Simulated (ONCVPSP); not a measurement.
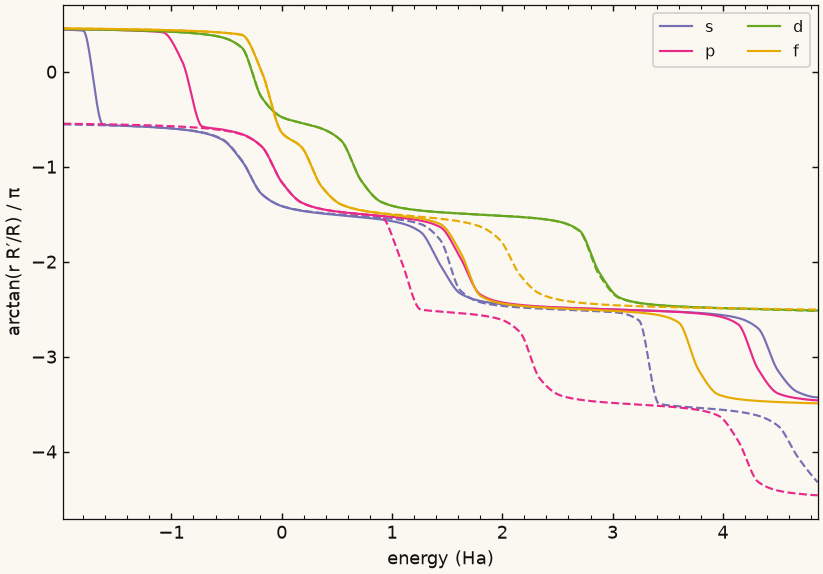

Unwrapped phase arctan(r R′/R) in units of π against energy, all-electron (solid) and pseudo (dashed); the pseudo phase is matched to the all-electron one at the reference energy. Here R(r) is the radial function. A near-vertical step is a level narrower than the spacing of the points behind the curves.

| Item | Value |
| --- | --- |
| Element | thorium |
| Generator | ONCVPSP 4.0.1 |
| Type | optimised norm-conserving Vanderbilt (ONCV) |
| Functional | LDA (Perdew-Zunger) |
| Relativity | scalar-relativistic |
| Frozen core | [Rn] |
| Valence charge | 4 |
| Reference configuration | 6d2 7s1.75 7p0.25 |
| Partial waves | 7s: rc 3.65 bohr, ncon 4, nbas 8, qcut 1.7 1/bohr, 2 projectors, debl 4 Ha; 7p: rc 3.95 bohr, ncon 4, nbas 8, qcut 2.2 1/bohr, 2 projectors, debl 0.7 Ha; 6d: rc 3.80 bohr, ncon 3, nbas 7, qcut 5 1/bohr, 2 projectors, debl 1.1 Ha; f scattering state at 0.2 Ha: rc 4.00 bohr, ncon 4, nbas 8, qcut 2.8 1/bohr, 2 projectors, debl 0.6 Ha |
| Local potential | polynomial inside 3.45 bohr (lpopt 2, dvloc0 0 Ha) |
| Core correction | Teter function, fcfact 5.5, rcfact 1.4 |

In the f channel the program set the typed energies aside and used -0.159, 0.441 Ha.

> How far from the reference energy is each channel transferable, at a tolerance of 0.05 rad?

s: between about -1.6 and 0.8 Ha; p: between about -0.7 and 0.9 Ha; d: up to about 2.8 Ha; f: up to about 1.2 Ha.

> Is there a sign of a ghost state?

Going away from the reference energies, the phases part by more than π/2 in: s at about 3.3 Ha (above its reference energy, pseudo phase lower, at the flagged ghost); s at about -1.7 Ha (below its reference energy, pseudo phase lower, at the 6s core level, which only the all-electron atom has); p at about 1.1 Ha (above its reference energy, pseudo phase lower); p at about -0.9 Ha (below its reference energy, pseudo phase lower, at the 6p core level, which only the all-electron atom has); f at about 1.7 Ha (above its reference energy, pseudo phase higher). Such a step is either a state that only one of the two atoms has or an ordinary level shifted in energy. The separate test gives: no bound ghost flagged; GHOST(+) flagged for s at 92.7 eV, s at 159.0 eV (apart from a flag on the real empty level that served as first projector) (flags above 300 eV left out).

Run time: the ONCVPSP run behind this took 6.8 s on one thread (processor not recorded).
